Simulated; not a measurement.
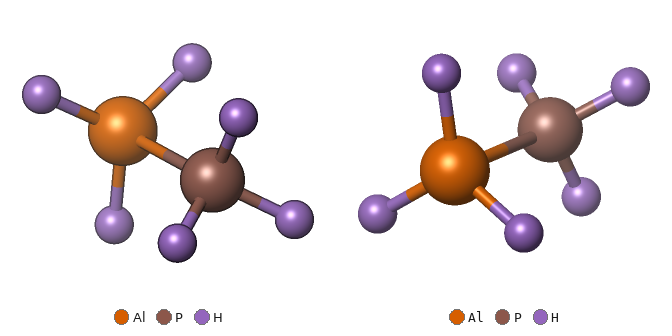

The picture comes from a calculation with the program.

The same structure drawn twice, from different directions.

Q: Which formula does it have?

A: AlH6P, 8 atoms: 1 aluminium, 6 hydrogen and 1 phosphorus.

Q: How many sets of symmetry-equivalent atoms are there?

A: 4: 1 Al, 1 P, 3 H, 3 H.

Cost: the PBE0-D4/def2-TZVP relaxation behind this (8 atoms in its input) took 3.2 s (wall time) on 4 threads of Arm Neoverse V1. The host was shared with other jobs. The program was a development build.
